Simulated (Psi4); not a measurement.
**Single-point calculation of CH3KO**

- system: CH3KO, SMILES C[O][K]
- method: PBE/6-31G*, RKS (Psi4 1.11)

The geometry comes from this level: PBE0-D4/def2-TZVP.

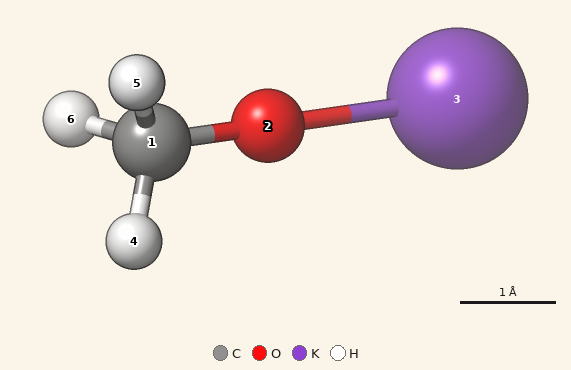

Figure 1. The input geometry (ball-and-stick view, seen at a tilt; atoms are numbered from 1 in the order of the input). Sticks mark near contacts. Bond lengths as drawn: C–H 1.11 Å, C–O 1.36 Å and K–O 2.23 Å.

Input (ch3ko.inp):
```
memory 1.6 GB

molecule geom {
  0 1
  C     -0.197800     0.538700    -0.152900
  O      0.264100    -0.701400     0.175000
  K      1.019500    -2.726600     0.709800
  H     -1.210700     0.754900     0.249300
  H      0.445400     1.364100     0.220600
  H     -0.278400     0.706200    -1.248300
  symmetry c1
}

set basis 6-31G*
set scf_type df
set scf_initial_accelerator none

e, wfn = energy('pbe', return_wfn=True)
print_variables()
```

Launch command:
```bash
psi4 ch3ko.inp ch3ko.out -n 1
```

What the program printed:
```
Psi4 1.11 release

   => Loading Basis Set <=

    Name: 6-31G*
    Role: ORBITAL
    Keyword: BASIS

         ---------------------------------------------------------
                                   SCF
                              RKS Reference
                        1 Threads,   1525 MiB Core
         ---------------------------------------------------------

  ==> Geometry <==

    Molecular point group: c1
    Full point group: C1

    Geometry (in Angstrom), charge = 0, multiplicity = 1:

       Center              X                  Y                   Z               Mass
    ------------   -----------------  -----------------  -----------------  -----------------
         C           -0.776837938653     2.084031932124    -0.550662562538    12.000000000000
         O           -0.314937938653     0.843931932124    -0.222762562538    15.994914619570
         K            0.440462061347    -1.181268067876     0.312037437462    38.963706486400
         H           -1.789737938653     2.300231932124    -0.148462562538     1.007825032230
         H           -0.133637938653     2.909431932124    -0.177162562538     1.007825032230
         H           -0.857437938653     2.251531932124    -1.646062562538     1.007825032230

  Running in c1 symmetry.

  Rotational constants: A =      5.37068  B =      0.10114  C =      0.10114 [cm^-1]
  Rotational constants: A = 161008.85571  B =   3032.24218  C =   3032.23919 [MHz]
  Nuclear repulsion =   94.405466818213469

  Charge       = 0
  Multiplicity = 1
  Electrons    = 36
  Nalpha       = 18
  Nbeta        = 18

  ==> Algorithm <==

  SCF Algorithm Type is DF.
  DIIS enabled.
  MOM disabled.
  Fractional occupation disabled.
  Guess Type is SAD.
  Energy threshold   = 1.00e-06
  Density threshold  = 1.00e-06
  Integral threshold = 1.00e-12

  ==> Primary Basis <==

  Basis Set: 6-31G*
    Blend: 6-31G*
    Number of shells: 28
    Number of basis functions: 59
    Number of Cartesian functions: 59
    Spherical Harmonics?: false
    Max angular momentum: 2

  ==> DFT Potential <==

   => LibXC <=

    Version 7.1.2

   => Composite Functional: PBE <=

    PBE GGA Exchange-Correlation Functional

    Deriv               =              1
    GGA                 =           TRUE
    Meta                =          FALSE

    Exchange Hybrid     =          FALSE
    MP2 Hybrid          =          FALSE

   => Exchange Functionals <=

    1.0000     XC_GGA_X_PBE

   => Correlation Functionals <=

    1.0000     XC_GGA_C_PBE

   => LibXC Density Thresholds  <==

    XC_GGA_C_PBE:  1.00E-12
    XC_GGA_X_PBE:  1.00E-15

   => Molecular Quadrature <=

    Radial Scheme          =       TREUTLER
    Pruning Scheme         =           NONE
    Nuclear Scheme         =       TREUTLER

    Blocking Scheme        =         OCTREE
    BS radius alpha        =              1
    Pruning alpha          =              1
    Radial Points          =             75
    Spherical Points       =            302
    Total Points           =         130299
    Total Blocks           =           1036
    Max Points             =            256
    Max Functions          =             58
    Weights Tolerance      =       1.00E-15

   => Loading Basis Set <=

    Name: (6-31G* AUX)
    Role: JKFIT
    Keyword: DF_BASIS_SCF

  ==> Integral Setup <==

  DFHelper Memory: AOs need 0.014 GiB; user supplied 0.926 GiB.
  SCF_SUBTYPE=INCORE selected. In-core MEM_DF algorithm will be used.
  Using in-core AOs.

  ==> MemDFJK: Density-Fitted J/K Matrices <==

    J tasked:                   Yes
    K tasked:                    No
    wK tasked:                   No
    Memory [MiB]:               948
    Algorithm:                 Core
    Schwarz Cutoff:           1E-12
    Mask sparsity (%):       1.8386
    Fitting Condition:        1E-10

   => Auxiliary Basis Set <=

  Basis Set: (6-31G* AUX)
    Blend: CC-PVDZ-JKFIT + DEF2-UNIVERSAL-JKFIT
    Number of shells: 119
    Number of basis functions: 440
    Number of Cartesian functions: 440
    Spherical Harmonics?: false
    Max angular momentum: 4

  Cached 100.0% of DFT collocation blocks in 0.192 [GiB].

  Minimum eigenvalue in the overlap matrix is 9.6141638543E-03.
  Reciprocal condition number of the overlap matrix is 1.5372861891E-03.
    Using symmetric orthogonalization.

  ==> Pre-Iterations <==

  SCF Guess: Superposition of Atomic Densities via on-the-fly atomic UHF (no occupation information).

   -------------------------
    Irrep   Nso     Nmo
   -------------------------
     A         59      59
   -------------------------
    Total      59      59
   -------------------------

  ==> Iterations <==

                           Total Energy        Delta E     RMS |[F,P]|

   @DF-RKS iter SAD:  -714.10412637807883   -7.14104e+02   0.00000e+00
   @DF-RKS iter   1:  -714.23786268708625   -1.33736e-01   1.58026e-02 DIIS
   @DF-RKS iter   2:  -704.60041619987487    9.63745e+00   4.02412e-02 DIIS
   @DF-RKS iter   3:  -714.39232726021089   -9.79191e+00   1.30576e-02 DIIS
   @DF-RKS iter   4:  -714.54677119828546   -1.54444e-01   7.36988e-03 DIIS
   @DF-RKS iter   5:  -714.63989425693183   -9.31231e-02   3.02904e-03 DIIS
   @DF-RKS iter   6:  -714.65075922362757   -1.08650e-02   9.24531e-04 DIIS
   @DF-RKS iter   7:  -714.65224114730540   -1.48192e-03   3.18566e-05 DIIS
   @DF-RKS iter   8:  -714.65224318222783   -2.03492e-06   1.00416e-05 DIIS
   @DF-RKS iter   9:  -714.65224334515858   -1.62931e-07   1.40985e-06 DIIS
   @DF-RKS iter  10:  -714.65224334855066   -3.39207e-09   1.45285e-07 DIIS
  Energy and wave function converged.

  ==> Post-Iterations <==

   Electrons on quadrature grid:
      Ntotal   =   35.9999638749 ; deviation = -3.613e-05

    Orbital Energies [Eh]
    ---------------------

    Doubly Occupied:

       1A   -128.776125     2A    -18.615335     3A    -12.864478
       4A    -10.272044     5A    -10.272044     6A    -10.271168
       7A     -9.845282     8A     -1.270318     9A     -0.763748
      10A     -0.676936    11A     -0.676936    12A     -0.666281
      13A     -0.487588    14A     -0.287979    15A     -0.287971
      16A     -0.250139    17A     -0.090969    18A     -0.090967

    Virtual:

      19A     -0.062089    20A     -0.005034    21A     -0.005032
      22A      0.013235    23A      0.035820    24A      0.064435
      25A      0.064440    26A      0.082065    27A      0.198075
      28A      0.216632    29A      0.216641    30A      0.237917
      31A      0.237918    32A      0.248082    33A      0.274193
      34A      0.274200    35A      0.338333    36A      0.367078
      37A      0.626387    38A      0.626401    39A      0.632576
      40A      0.872227    41A      0.872233    42A      0.949097
      43A      1.045062    44A      1.106534    45A      1.106537
      46A      1.180986    47A      1.539181    48A      1.558392
      49A      1.558401    50A      1.832946    51A      1.832998
      52A      2.155953    53A      2.170546    54A      2.170572
      55A      2.475583    56A      2.475613    57A      2.840049
      58A      3.728019    59A      4.227970

    Final Occupation by Irrep:
              A
    DOCC [    18 ]
    NA   [    18 ]
    NB   [    18 ]

  @DF-RKS Final Energy:  -714.65224334855066

   => Energetics <=

    Nuclear Repulsion Energy =             94.4054668182134691
    One-Electron Energy =               -1170.9361641321172556
    Two-Electron Energy =                 410.2056207159290011
    DFT Exchange-Correlation Energy =     -48.3271667505757563
    Empirical Dispersion Energy =           0.0000000000000000
    VV10 Nonlocal Energy =                  0.0000000000000000
    Total Energy =                       -714.6522433485506554

Computation Completed

Properties will be evaluated at   0.000000,   0.000000,   0.000000 [a0]

Properties computed using the SCF density matrix

 Multipole Moments:

 ------------------------------------------------------------------------------------
     Multipole            Electronic (a.u.)      Nuclear  (a.u.)        Total (a.u.)
 ------------------------------------------------------------------------------------

 L = 1.  Multiply by 2.5417464519 to convert [e a0] to [Debye]
 Dipole X            :          4.0686127           -3.0095132            1.0590995
 Dipole Y            :        -10.9142751            8.0743265           -2.8399486
 Dipole Z            :          2.8837018           -2.1335995            0.7501023
 Magnitude           :                                                    3.1224434

 ------------------------------------------------------------------------------------

	total time  =          2 seconds =       0.03 minutes

  Variable Map:
  ----------------------------------------------------------------------------
  "CURRENT ENERGY"              =>    -714.652243348551
  "CURRENT REFERENCE ENERGY"    =>    -714.652243348551
  "DD SOLVATION ENERGY"         =>       0.000000000000
  "DFT FUNCTIONAL TOTAL ENERGY" =>    -714.652243348551
  "DFT TOTAL ENERGY"            =>    -714.652243348551
  "DFT VV10 ENERGY"             =>       0.000000000000
  "DFT XC ENERGY"               =>     -48.327166750576
  "GRID ELECTRONS ALPHA"        =>      17.999981937470
  "GRID ELECTRONS BETA"         =>      17.999981937470
  "GRID ELECTRONS TOTAL"        =>      35.999963874941
  "NUCLEAR REPULSION ENERGY"    =>      94.405466818213
  "ONE-ELECTRON ENERGY"         =>   -1170.936164132117
  "PCM POLARIZATION ENERGY"     =>       0.000000000000
  "PE ENERGY"                   =>       0.000000000000
  "SCF ITERATION ENERGY"        =>    -714.652243348551
  "SCF ITERATIONS"              =>      10.000000000000
  "SCF TOTAL ENERGY"            =>    -714.652243348551
  "TWO-ELECTRON ENERGY"         =>     410.205620715929
  "XC GRID RADIAL POINTS"       =>      75.000000000000
  "XC GRID SPHERICAL POINTS"    =>     302.000000000000
  "XC GRID TOTAL POINTS"        =>  130299.000000000000

  Array Variable Map:
  ----------------------------------------------------------------------------
  "CURRENT DIPOLE"              =>       1.059099468200 ... 0.750102251808 1 by 3
  "SCF DIPOLE"                  =>       1.059099468200 ... 0.750102251808 1 by 3
  "SCF TOTAL ENERGIES"          =>    -714.104126378079 ... -714.652243348551 1 by 11

    Psi4 run time: 0:00:02.18
```

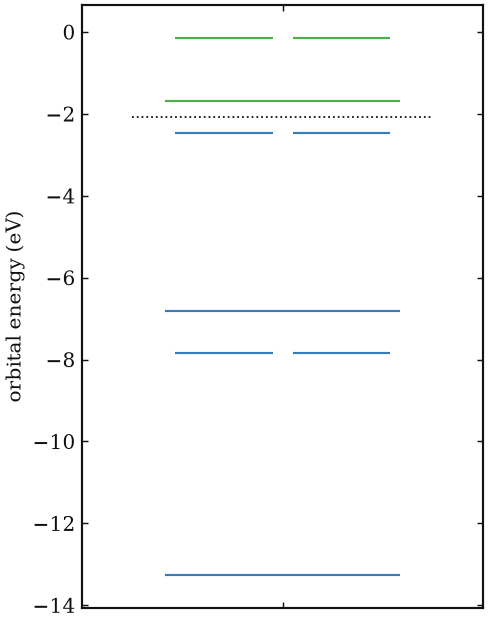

Figure 2. Orbital energies near the frontier; the dotted line parts filled from empty levels, and levels within 0.02 eV of each other stand side by side. Highest filled −2.48 eV, lowest empty −1.69 eV, 0.79 eV apart.

Results in brief:

| quantity | value |
| --- | --- |
| outcome | converged |
| total energy | −714.652243 hartree |
| basis functions | 59 |
| HOMO | −2.48 eV |
| LUMO | −1.69 eV |
| dipole moment | 7.94 D |
| hardware | 1 thread of Intel Xeon (Granite Rapids), 12 GiB of memory available, shared host |
| wall time | 2.9 s |
| peak memory | 0.43 GiB |
